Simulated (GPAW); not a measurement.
# Se K-edge XANES of YSe (Fm-3m)

Aim: the near-edge shape at the Se K edge of YSe (Fm-3m), and what the core hole does to it.

Calculated with GPAW 26.7.0; X-ray absorption from dipole matrix elements to empty bands, plane-wave PAW LDA.

## 1. The structure

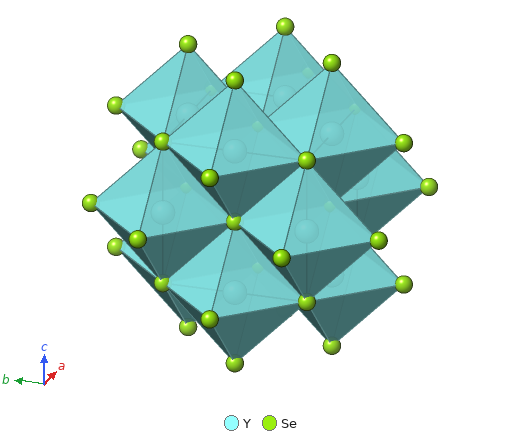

The cell as given, from a free direction (yttrium light teal, selenium green). This picture shows the conventional cell, with its axes. Some periodic images of atoms are drawn too.

Coordinates:

```xyz
2
Lattice="0.0000 2.8515 2.8515 2.8515 0.0000 2.8515 2.8515 2.8515 0.0000" Properties=species:S:1:pos:R:3 pbc="T T T"
Y     2.8515    2.8515    2.8515
Se    0.0000    0.0000    0.0000
```

## 2. The field without a hole

A plain self-consistent run shows whether there is a gap, which decides the set-up of the core-hole run.

The input, scf.py:

```python
import numpy as np
from ase import Atoms
from ase.parallel import parprint, paropen
from gpaw import GPAW, PW, FermiDirac, Mixer, MixerDif, setup_paths
from gpaw.test import gen
setup_paths.insert(0, '.')
gen('Se', name='nch1s', xcname='LDA', corehole=(1, 0, 0), write_xml=True)
from gpaw.mpi import world
world.barrier()

atoms = Atoms('YSe',
    cell=[[0, 2.8515, 2.8515],
     [2.8515, 0, 2.8515],
     [2.8515, 2.8515, 0]],
    scaled_positions=[[0.5, 0.5, 0.5],
     [0, 0, 0]],
    pbc=True)
atoms.calc = calc = GPAW(legacy_gpaw=True, mode=PW(430), xc='LDA', setups={1: 'nch1s'},
    kpts={'size': (8, 8, 8), 'gamma': True}, occupations=FermiDirac(0.05),
    charge=0, mixer=Mixer(0.1, 5, 50), maxiter=150,
    convergence={'density': 0.0001}, txt='scf.txt')
energy = atoms.get_potential_energy() + calc.get_reference_energy()
ef = calc.get_fermi_level()
out = dict(energy=energy, fermi=ef, forces=atoms.get_forces().tolist())
parprint(f'all-electron energy {energy:.4f} eV, Fermi level {ef:.4f} eV')
ev = np.array([[calc.get_eigenvalues(k, s) for k in range(len(calc.get_ibz_k_points()))] for s in range(calc.get_number_of_spins())])
out['homo'], out['lumo'], out['counts'] = ev[ev < ef].max(), ev[ev > ef].min(), sorted(set((ev < ef).sum((0, 2)).tolist()))
out['filled'] = (ev[:, 0] < ef).sum(1).tolist()
import json
with paropen('out.json', 'w') as f:
    json.dump(out, f)
```

The run is started by

```
OMP_NUM_THREADS=1 mpirun -n 4 gpaw python scf.py
```

Numbers of over 12 decimals in the logs are rounded to 6 here.

What it wrote:

```text
Input parameters:
  convergence: {density: 0.0001}
  kpts: {gamma: True,
         size: (8, 8, 8)}
  maxiter: 150
  mixer: {backend: pulay,
          beta: 0.1,
          method: separate,
          nmaxold: 5,
          weight: 50}
  mode: {ecut: 430.0,
         name: pw}
  occupations: {fixmagmom: False,
                name: fermi-dirac,
                width: 0.05}
  setups: {1: nch1s}

Initialize ...

[... PAW data sets ...]

Reference energy: -158005.060058  # eV

Spin-paired calculation

[... convergence settings ...]
Symmetries present (total): 48
  [... symmetry matrices ...]

512 k-points: 8 x 8 x 8 Monkhorst-Pack grid + [1/16,1/16,1/16]
29 k-points in the irreducible part of the Brillouin zone
       k-points in crystal coordinates                weights
   0:     0.00000000    0.00000000    0.00000000          1/512
   1:     0.12500000    0.12500000    0.00000000          6/512
   2:     0.12500000    0.12500000    0.12500000          8/512
   3:     0.25000000    0.12500000    0.12500000         12/512
   4:     0.25000000    0.25000000    0.00000000          6/512
   5:     0.25000000    0.25000000    0.12500000         24/512
   6:     0.25000000    0.25000000    0.25000000          8/512
   7:     0.37500000    0.25000000   -0.37500000         24/512
   8:     0.37500000    0.25000000    0.12500000         24/512
   9:     0.37500000    0.25000000    0.25000000         24/512
          ...
  28:     0.50000000    0.50000000    0.50000000          4/512

Wave functions: Plane wave expansion
  Cutoff energy: 430.000 eV
  Number of coefficients (min, max): 923, 960
  Pulay-stress correction: 0.000000 eV/Ang^3 (de/decut=0.000000)
  Using FFTW library
  Wavefunction extrapolation:
    Improved wavefunction reuse through dual PAW basis

Occupation numbers: Fermi-Dirac:
  width: 0.0500  # eV

Eigensolver
   Davidson(niter=2)

Densities:
  Coarse grid: 20*20*20 grid
  Fine grid: 40*40*40 grid
  Total Charge: 0.000000

Density mixing:
  Method: separate
  Backend: pulay
  Linear mixing parameter: 0.1
  old densities: 5
  Width of damping distribution: 1.1
  Damping of long wavelength oscillations: 50

[... Hamiltonian set-up ...]
Number of atoms: 2
Number of atomic orbitals: 17
Number of bands in calculation: 15
Number of valence electrons: 17
Bands to converge: occupied

... initialized

Initializing position-dependent things.

Density initialized from atomic densities
Creating initial wave functions:
  15 bands from LCAO basis set

                Y

       Se

Atomic positions and initial magnetic moments

Positions:
   0 Y      2.851500    2.851500    2.851500    ( 0.0000,  0.0000,  0.0000)
   1 Se     0.000000    0.000000    0.000000    ( 0.0000,  0.0000,  0.0000)

Unit cell:
           periodic     x           y           z      points  spacing
  1. axis:    yes    0.000000    2.851500    2.851500    20     0.1646
  2. axis:    yes    2.851500    0.000000    2.851500    20     0.1646
  3. axis:    yes    2.851500    2.851500    0.000000    20     0.1646

  Lengths:   4.032630   4.032630   4.032630
  Angles:   60.000000  60.000000  60.000000

Effective grid spacing dv^(1/3) = 0.1796

iter:   1   -13.285904
iter:   2   -13.261809   -1.72  -1.37
iter:   3   -13.205689   -2.03  -1.43
iter:   4   -13.205115   -3.53  -1.75
iter:   5   -13.205503c  -3.22  -1.76
iter:   6   -13.204995c  -3.79  -2.51
iter:   7   -13.204802c  -4.55  -3.10
iter:   8   -13.204746c  -4.97  -3.05
iter:   9   -13.204749c  -5.78  -3.69
iter:  10   -13.204753c  -6.45  -3.66
iter:  11   -13.204749c  -6.92  -4.06c
iter:  12   -13.204750c  -7.93c -4.79c

Converged after 12 iterations.

Dipole moment: (-0.000000, -0.000000, -0.000000) |e|*Ang

Energy contributions relative to reference atoms: (reference = -158005.060058)

Kinetic:        +11.691418
Potential:      -10.413776
External:        +0.000000
XC:             -14.237233
Entropy (-ST):   -0.011854
Local:           -0.239232
SIC:             +0.000000
--------------------------
Free energy:    -13.210677
Extrapolated:   -13.204750

Showing only first 2 kpts
 Kpt  Band  Eigenvalues  Occupancy
  0     6      6.30688    2.00000
  0     7      6.30688    2.00000
  0     8      9.04420    1.97760
  0     9      9.04420    1.97760

  1     6      5.99371    2.00000
  1     7      5.99371    2.00000
  1     8      8.63804    1.99999
  1     9      9.82655    0.00003

Fermi level: 9.26823

No gap
No difference between direct/indirect transitions

Forces in eV/Ang:
  0 Y     0.00000    0.00000   -0.00000
  1 Se    0.00000    0.00000   -0.00000
Scalar-relativistic atomic LDA calculation for Se (Selenium, Z=34)
Core hole in 1s state (1s occupation: 2.0)
600 radial gridpoints.
|------------------------------------------------|
|------------------------------------------------|
[... the atom generator's iteration count ...]

Energy contributions:
-------------------------
Kinetic:    +2473.673807
XC:           -84.568572
Potential:  -4815.191637
-------------------------
Total:      -2426.086403

state      eigenvalue         ekin         rmax
-----------------------------------------------
1s^2.0 :  -458.454063   585.610500        0.029
2s^2.0 :   -58.944272   113.958427        0.165
2p^6.0 :   -51.926385   111.024402        0.132
3s^2.0 :    -7.811225    26.858720        0.503
3p^6.0 :    -5.612216    24.321149        0.500
3d^10.0:    -1.962010    19.216000        0.451
4s^2.0 :    -0.642093     3.714776        1.502
4p^4.0 :    -0.244602     2.288913        1.798
-----------------------------------------------
(units: Bohr and Hartree)

Generating PAW setup
Kinetic energy of the core from tauc = 2487.595922
Cutoffs:
rc(s)=1.600
rc(p)=1.900
rc(d)=1.600
rc(vbar)=1.440
rc(comp)=1.600
rc(nct)=1.900

Kinetic energy of the core states: 2457.088603
Charge: 0.0
Core electrons: 28.0
Valence electrons: 6.0
Pseudo-core charge: 1.089569
Shape function alpha=3.906
Pseudo-electron charge 7.390631
state    eigenvalue         norm
--------------------------------
4s(2) :    -0.642093     1.095786
*s    :     0.357907
4p(4) :    -0.244602     1.027373
*p    :     0.755398
*d    :     0.000000
--------------------------------

Diagonalizing with gridspacing h=0.050

state   all-electron     PAW
-------------------------------
4s:      -0.642093    -0.642657
4p:      -0.244602    -0.244988
*d:                    0.040490
*f:                    0.073581
-------------------------------
all-electron energy -158018.2648 eV, Fermi level 9.2682 eV
```

Elapsed: 4.1 s, on 4 MPI ranks of Arm Neoverse V2, shared host; peak memory 0.16 GiB; 16 s of CPU time.

The mesh shows no gap, so the system is treated as a metal and the core electron is put at the Fermi level (neutral cell).

## 3. Spectrum without a core hole, Se atom 2

This cheap baseline ignores the attraction of the hole: it shows the absorber's empty states as they are in the ground state. The data set with a hole of occupation 0 only carries the core orbital.

The absorber has 6 Y at 2.85 Å (octahedral, site symmetry m-3m).

The input, xas.py:

```python
import numpy as np
from ase import Atoms
from ase.parallel import parprint, paropen
from gpaw import GPAW, PW, FermiDirac, Mixer, MixerDif, setup_paths
from gpaw.test import gen
setup_paths.insert(0, '.')
gen('Se', name='nch1s', xcname='LDA', corehole=(1, 0, 0), write_xml=True)
from gpaw.mpi import world
world.barrier()

atoms = Atoms('YSe',
    cell=[[0, 2.8515, 2.8515],
     [2.8515, 0, 2.8515],
     [2.8515, 2.8515, 0]],
    scaled_positions=[[0.5, 0.5, 0.5],
     [0, 0, 0]],
    pbc=True)
atoms.calc = calc = GPAW(legacy_gpaw=True, mode=PW(430), xc='LDA', setups={1: 'nch1s'},
    kpts={'size': (10, 10, 10), 'gamma': True}, occupations=FermiDirac(0.1),
    charge=0, mixer=Mixer(0.1, 5, 50), maxiter=150,
    convergence={'density': 0.0001}, txt='scf.txt')
energy = atoms.get_potential_energy() + calc.get_reference_energy()
ef = calc.get_fermi_level()
out = dict(energy=energy, fermi=ef, forces=atoms.get_forces().tolist())
parprint(f'all-electron energy {energy:.4f} eV, Fermi level {ef:.4f} eV')
ev = np.array([[calc.get_eigenvalues(k, s) for k in range(len(calc.get_ibz_k_points()))] for s in range(calc.get_number_of_spins())])
out['homo'], out['lumo'], out['counts'] = ev[ev < ef].max(), ev[ev > ef].min(), sorted(set((ev < ef).sum((0, 2)).tolist()))
out['filled'] = (ev[:, 0] < ef).sum(1).tolist()

from ase.units import Ha
from gpaw.xas import dipole_matrix_elements
nb = int(calc.get_number_of_electrons() / 2) + 36
top = nb
nscf = calc.fixed_density(kpts={'size': (6, 6, 6), 'gamma': True},
    convergence={'eigenstates': 1.0}, txt='nscf.txt')
nscf.diagonalize_full_hamiltonian(nbands=nb)
cell = atoms.cell.array
ops = [cell.T @ U.T @ np.linalg.inv(cell.T) for U in nscf.wfs.kd.symmetry.op_scc]
E = np.arange(-25, 34, 0.1)
fwhm = np.interp(E, [4, 25], [2.33, 3.5])
Y, X, zero, highest = 0, 0, 1e9, 1e9
for spin in range(nscf.get_number_of_spins()):
    wfs = nscf.wfs
    A = dipole_matrix_elements(wfs.setups[1])
    eps = np.zeros((wfs.kd.nibzkpts, nb))
    d = np.zeros((3, A.shape[1], wfs.kd.nibzkpts, nb), complex)
    for kpt in wfs.kpt_u:
        if kpt.s == spin and 1 in kpt.P_ani:
            eps[kpt.k] = kpt.eps_n * Ha
            d[:, :, kpt.k] = (kpt.weight * wfs.nspins / 2) ** 0.5 * np.inner(A, kpt.P_ani[1])
    world.sum(eps)
    world.sum(d)
    T = np.einsum('amkn,bmkn->abkn', d, d.conj()).real
    T = sum(np.einsum('ai,ijkn,bj->abkn', R, T, R) for R in ops) / len(ops)
    empty = eps > ef
    zero, highest = min(zero, eps[empty].min()), min(highest, eps[:, top - 1].min())
    lines = [(eps, T, empty)] if spin == 0 else lines + [(eps, T, empty)]
for eps, T, empty in lines:
    f = np.einsum('aakn->akn', T).reshape(3, -1)
    x = eps.ravel() - zero
    w = np.interp(x, E, fwhm) / 2.35482
    g = np.exp(-0.5 * ((E[:, None] - x) / w) ** 2) / (w * (2 * np.pi) ** 0.5)
    Y = Y + (f * empty.ravel()) @ g.T
    X = X + (f * ~empty.ravel()) @ g.T
out.update(E=E.round(2).tolist(), xas=Y.tolist(), xes=X.tolist(), zero=zero, valid=highest - zero, nk=len(eps), nb=nb)
for i in range(0, len(E), 10):
    parprint(f'{E[i]:7.2f}', *(f'{v:10.3e}' for v in Y[:, i]))
import json
with paropen('out.json', 'w') as f:
    json.dump(out, f)
```

The run is started by

```
OMP_NUM_THREADS=1 mpirun -n 4 gpaw python xas.py
```

What it wrote:

```text
Input parameters:
  convergence: {density: 0.0001}
  kpts: {gamma: True,
         size: (10, 10, 10)}
  maxiter: 150
  mixer: {backend: pulay,
          beta: 0.1,
          method: separate,
          nmaxold: 5,
          weight: 50}
  mode: {ecut: 430.0,
         name: pw}
  occupations: {fixmagmom: False,
                name: fermi-dirac,
                width: 0.1}
  setups: {1: nch1s}

Initialize ...

[...]
*p    :     0.755398
*d    :     0.000000
--------------------------------

Diagonalizing with gridspacing h=0.050

state   all-electron     PAW
-------------------------------
4s:      -0.642093    -0.642657
4p:      -0.244602    -0.244988
*d:                    0.040490
*f:                    0.073581
-------------------------------
all-electron energy -158018.2716 eV, Fermi level 9.3045 eV
[...]
32.00  8.532e-08  8.532e-08  8.532e-08
  33.00  7.586e-08  7.586e-08  7.586e-08
[key lines of the parts left out:]
Converged after 12 iterations.
Dipole moment: (-0.000000, -0.000000, -0.000000) |e|*Ang
Free energy:    -13.228725
Fermi level: 9.30447
```

It took 12 s on 4 MPI ranks; peak memory 0.27 GiB.

The Se K spectrum, Se atom 2, no core hole (energy from the lowest empty level; intensity scaled to a mean of 1 over the first 20 eV):

```tsv
E (eV)	intensity
-2.0	0.01
-0.5	0.21
1.0	0.68
2.5	1.13
4.0	1.05
5.5	1.42
7.0	1.96
8.5	1.49
10.0	0.79
11.5	0.66
13.0	0.60
14.5	0.69
16.0	0.95
17.5	0.89
19.0	0.79
20.5	0.88
22.0	0.88
23.5	1.05
25.0	1.29
26.5	1.22
28.0	1.01
29.5	0.92
31.0	0.91
```

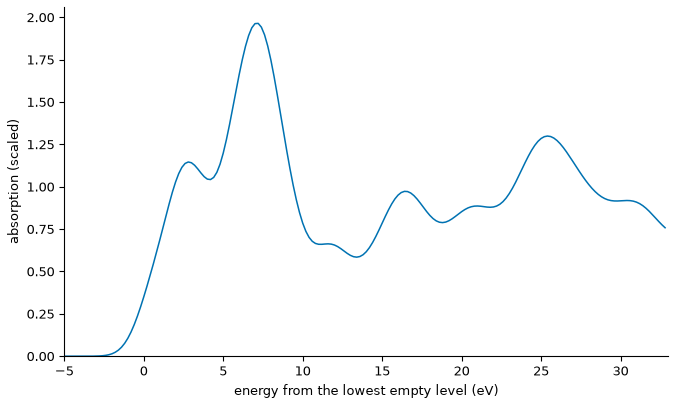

The Se K edge, Se atom 2, no core hole: main maxima at 2.8, 7.2 and 25.4 eV.

Main maxima below 30 eV (height): 2.8 eV (1.15), 7.2 eV (1.96), 16.4 eV (0.97) and 25.4 eV (1.30). A K edge sees empty p states; the first features are Se p mixed into the empty d states of the Y neighbours, and the broad ones above probably into the cations' higher empty bands.

The same matrix elements for filled bands give the Se K emission of Se atom 2 (ground-state approximation; energy from the lowest empty level, largest value 1):

```tsv
E (eV)	emission
-24.0	0.00
-22.5	0.00
-21.0	0.00
-19.5	0.00
-18.0	0.00
-16.5	0.00
-15.0	0.00
-13.5	0.00
-12.0	0.00
-10.5	0.00
-9.0	0.01
-7.5	0.16
-6.0	0.73
-4.5	0.92
-3.0	0.25
-1.5	0.04
0.0	0.02
1.5	0.00
3.0	0.00
```

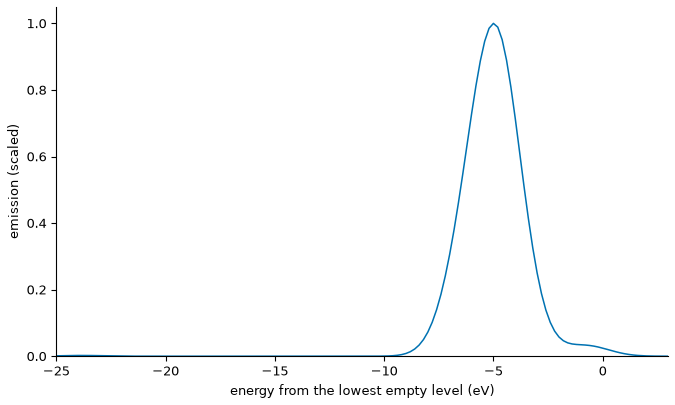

X-ray emission from the filled bands.

Emission maxima: -5.0 eV (1.00).

## 4. Reference energy of the supercell

The photon energy needs a difference of total energies, so the cell and mesh of the coming hole run are first run without a hole.

Edit scf.py of step 2 so:

```diff
@@ -10,11 +10,21 @@
 
-atoms = Atoms('YSe',
-    cell=[[0, 2.8515, 2.8515],
-     [2.8515, 0, 2.8515],
-     [2.8515, 2.8515, 0]],
-    scaled_positions=[[0.5, 0.5, 0.5],
-     [0, 0, 0]],
+atoms = Atoms('Y6Se6',
+    cell=[[-5.703, -2.8515, -2.8515],
+     [5.703, -2.8515, -2.8515],
+     [-2.8515, -5.703, 2.8515]],
+    scaled_positions=[[0.25, 0.75, 0],
+     [0.75, 0.25, 0],
+     [0.58333333, 0.75, 0.33333333],
+     [0.08333333, 0.25, 0.33333333],
+     [0.91666667, 0.75, 0.66666667],
+     [0.41666667, 0.25, 0.66666667],
+     [0, 0, 0],
+     [0.5, 0.5, 0],
+     [0.33333333, 0, 0.33333333],
+     [0.83333333, 0.5, 0.33333333],
+     [0.66666667, 0, 0.66666667],
+     [0.16666667, 0.5, 0.66666667]],
     pbc=True)
-atoms.calc = calc = GPAW(legacy_gpaw=True, mode=PW(430), xc='LDA', setups={1: 'nch1s'},
-    kpts={'size': (8, 8, 8), 'gamma': True}, occupations=FermiDirac(0.05),
+atoms.calc = calc = GPAW(legacy_gpaw=True, mode=PW(430), xc='LDA', setups={6: 'nch1s'},
+    kpts={'size': (3, 3, 3), 'gamma': True}, occupations=FermiDirac(0.1),
     charge=0, mixer=Mixer(0.1, 5, 50), maxiter=150,
```

The run is started by

```
OMP_NUM_THREADS=1 mpirun -n 4 gpaw python scf.py
```

What it wrote:

```text
Input parameters:
  convergence: {density: 0.0001}
  kpts: {gamma: True,
         size: (3, 3, 3)}
  maxiter: 150
  mixer: {backend: pulay,
          beta: 0.1,
          method: separate,
          nmaxold: 5,
          weight: 50}
  mode: {ecut: 430.0,
         name: pw}
  occupations: {fixmagmom: False,
                name: fermi-dirac,
                width: 0.1}
  setups: {6: nch1s}

Initialize ...

[...]
4s(2) :    -0.642093     1.095786
*s    :     0.357907
4p(4) :    -0.244602     1.027373
*p    :     0.755398
*d    :     0.000000
--------------------------------

Diagonalizing with gridspacing h=0.050

state   all-electron     PAW
-------------------------------
4s:      -0.642093    -0.642657
4p:      -0.244602    -0.244988
*d:                    0.040490
*f:                    0.073581
-------------------------------
all-electron energy -948109.6657 eV, Fermi level 9.2514 eV
[key lines of the parts left out:]
Converged after 21 iterations.
Dipole moment: (-0.000000, -0.000000, 0.000000) |e|*Ang
Free energy:    -79.388772
Fermi level: 9.25136
```

Wall time 39 s (4 MPI ranks); peak memory 0.25 GiB; 2.6 min of CPU time.

Reference energy: -948109.666 eV with the cores included.

(Continued in part 2 of 2.)

[Banner, clock and machine lines of the logs are left out without a mark of their own.]

[Logs are printed without paths, hosts, clocks, repeated set-up lines and the standing remarks that a program may print on its own settings, such as how far it seeks lower states.]

[Hosts, paths, dates, database ids (printed as entryN), source tags and the programs' standing remarks are cut or masked in the printed files.]

[Lists of maxima count a maximum above −3 eV only where it reaches 4 % of the highest in the window and stands out from its surroundings by 2 % of it (1.5 % where it reaches 55 %); shoulders and weaker maxima are passed over, and of the rest the first, up to two pre-edge ones and the few strongest are named.]
